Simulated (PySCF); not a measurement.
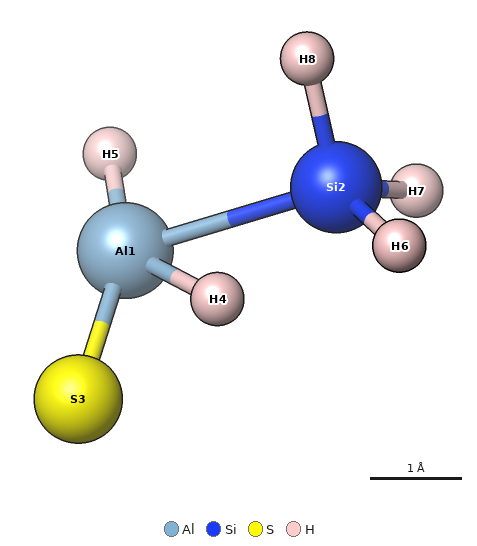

Figure 1. The structure as given in the input (ball-and-stick view, seen at a tilt; atoms are numbered from 1 in the order of the input). Sticks mark near contacts. Bond lengths as drawn: Al–H 1.57 to 1.74 Å, Al–S 2.06 Å, Al–Si 2.69 Å and H–Si 1.48 to 1.49 Å.

**Frequency calculation of AlSiH5S**

The run: frequency calculation of AlSiH5S. Method and program: RKS PBE0-D4/def2-TZVP, density fitting (PySCF 2.14.0).

The geometry is a transition state. The reaction was set up to form Si2–H4 and to break Al1–Si2 and S3–H4 (atoms counted from 1 in the order of the input); sticks are drawn by distance alone. The geometry comes from this level: PBE0-D4/def2-TZVP.

### The input
```python
import json, numpy as np
from pyscf import gto, scf, dft, mp, cc
EV, BOHR = 27.211386245988, 0.529177210903
mol = gto.M(atom="""
Al -1.364208 -0.599750 -0.566771
Si 0.809751 0.611839 0.444166
S -0.552322 -2.404535 -1.138974
H 0.321533 -0.942308 -0.320004
H -2.503091 0.471855 -0.379974
H 2.198895 0.097228 0.539115
H 0.790745 1.847340 -0.386395
H 0.298797 0.918131 1.808835
""", basis="def2-tzvp", charge=0, spin=0, max_memory=7225, verbose=0)
def mean_field(mol, dm=None):
    mf = dft.RKS(mol, xc="pbe0").density_fit()
    mf.conv_tol = 1e-9; mf.grids.level = 4
    mf.kernel(dm0=dm)
    if not mf.converged: mf = mf.newton().run(mf.mo_coeff, mf.mo_occ)
    assert mf.converged
    return mf
def d4(mol):
    from pyscf.dispersion.dftd4 import DFTD4Dispersion
    real = gto.M(atom=[(mol.atom_pure_symbol(i), mol.atom_coord(i)) for i in range(8)], unit='B', charge=mol.charge, spin=None, basis='def2-svp', verbose=0)
    r = DFTD4Dispersion(real, xc="pbe0", atm=True).get_dispersion(grad=True); return r["energy"], r["gradient"]
def energy_and_gradient(mol, dm=None):
    mf = mean_field(mol, dm); e, g = d4(mol)
    return mf, (mf.e_tot + e) * EV, (mf.nuc_grad_method().kernel()[:8] + g) * EV / BOHR
out = {}
from pyscf.hessian import thermo
mf = mean_field(mol); n = mol.natm; h = mf.Hessian().kernel(); x0 = mol.atom_coords()
for i in range(n):
    for a in range(3):
        g = []
        for s in (1, -1):
            x = x0.copy(); x[i, a] += s * 0.005; g.append(d4(mol.set_geom_(x, unit='B', inplace=False))[1])
        h[i, :, a, :] += (g[0] - g[1]) / 0.01
for i in range(n): h[i, i] -= h[i].sum(0)  # translational sum rule: the analytic Hessian lacks the grid's response
w = thermo.harmonic_analysis(mol, h, imaginary_freq=False)['freq_wavenumber']; r = w[w > 0] * 1.239842e-4; T = [298.15, 498.15, 698.15, 898.15]
print("Vibrations: " + " ".join(f"{a:.2f}" for a in w) + f" cm⁻¹, zero-point energy {r.sum() / 2:.6f} eV")
A = [r.sum() / 2 + 8.617333e-5 * t * np.log(1 - np.exp(-r / 8.617333e-5 / t)).sum() for t in T]
out.update(energy=(mf.e_tot + d4(mol)[0]) * EV, converged=True, hessian=(h.transpose(0, 2, 1, 3).reshape(3 * n, -1) * EV / BOHR**2).round(5).tolist(), temperatures=T, free_energy=A)
out['s2'] = mf.spin_square()[0]; out['nelec'] = mol.nelec
print(f"Total energy {out['energy']:.6f} eV, <S^2> {out['s2']:.4f}")
json.dump(out, open("out.json", "w"), default=float)
```

Launch command:
```bash
OMP_NUM_THREADS=4 python run.py
```

### What the program printed
```
Vibrations: -1070.19 101.60 195.49 214.00 296.00 395.52 469.97 565.06 656.67 727.77 856.26 920.72 927.51 1576.46 1956.11 2202.52 2220.58 2241.37 cm⁻¹, zero-point energy 1.024333 eV
Total energy -25380.973674 eV, <S^2> 0.0000
```

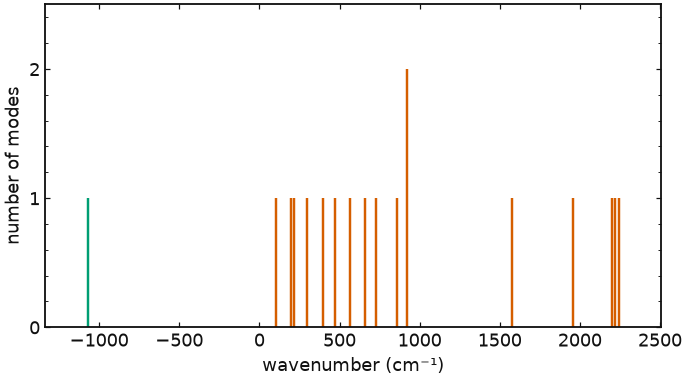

Figure 2. Harmonic vibrational wavenumbers from the force constants; neighbouring modes closer than 15 cm⁻¹ are counted in one stick, and imaginary ones are drawn at negative wavenumbers. 18 modes from 1070i to 2241 cm⁻¹, 1 imaginary beyond 8i (1070i cm⁻¹): a first-order saddle point, if the geometry is stationary.

### Results in brief

```csv
quantity,value
outcome,converged
total energy,−25380.9737 eV
hardware,"4 threads of AMD EPYC, 23 GiB of memory available, shared host"
wall time,80 s (CPU time 4.8 min)
peak memory,1.9 GiB
```
